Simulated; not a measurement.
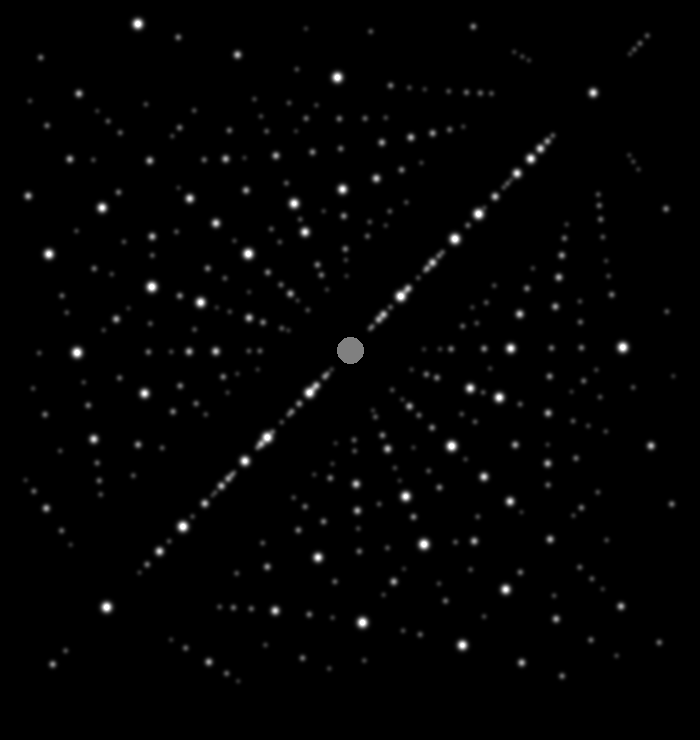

Simulated back-reflection Laue pattern (white X-rays, 0.45 to 2.2 Å, flat plate covering ±45° about the beam, kinematic intensities, seen from the source).

> Which symmetry elements lie along the beam?

m: one mirror line.

The crystal is CmTe₂, space group P-3m1 (No. 164), a = 4.36 Å, c = 9.04 Å (hexagonal axes). Structure: coordinates from a relaxation at fixed volume with DFT PBE+U, scalar-relativistic, plane waves, PAW; the starting structure was generated, so it need not be a known form of this composition.

The direction [210] points towards the source.

Cost: the PBE+U fixed-volume relaxation behind this (3 atoms in its input) took 58 s (wall time) on 2 threads of Arm Neoverse V2. The host was shared, so the time is rough. The program was a development build.
